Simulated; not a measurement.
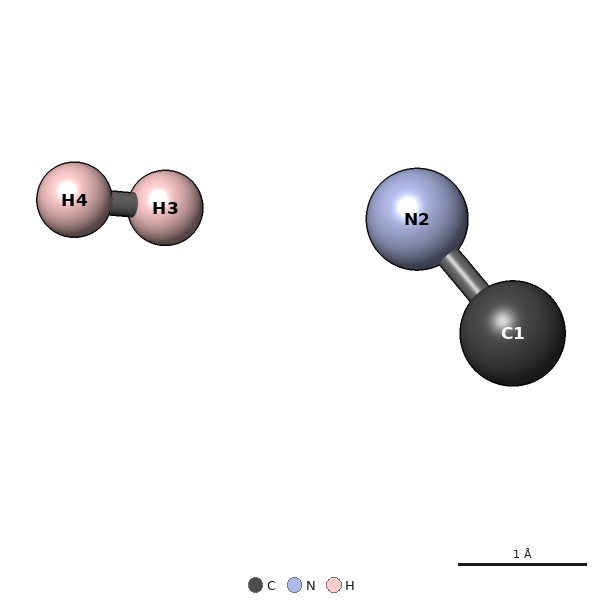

State: charge −1, singlet. Computed geometry: PBE-D4/def2-SVPD optimisation. No frequency run is at hand to confirm it as a minimum.

Which atoms are bonded, and how long are the bonds?

```csv
bond,length (Å)
C1–N2,1.188
H3–H4,0.787
```

Cost: the calculation behind this (4 atoms in its input) needed 14 s of wall time on 2 threads of Arm Neoverse V1. The host was shared, and the program was a development build.
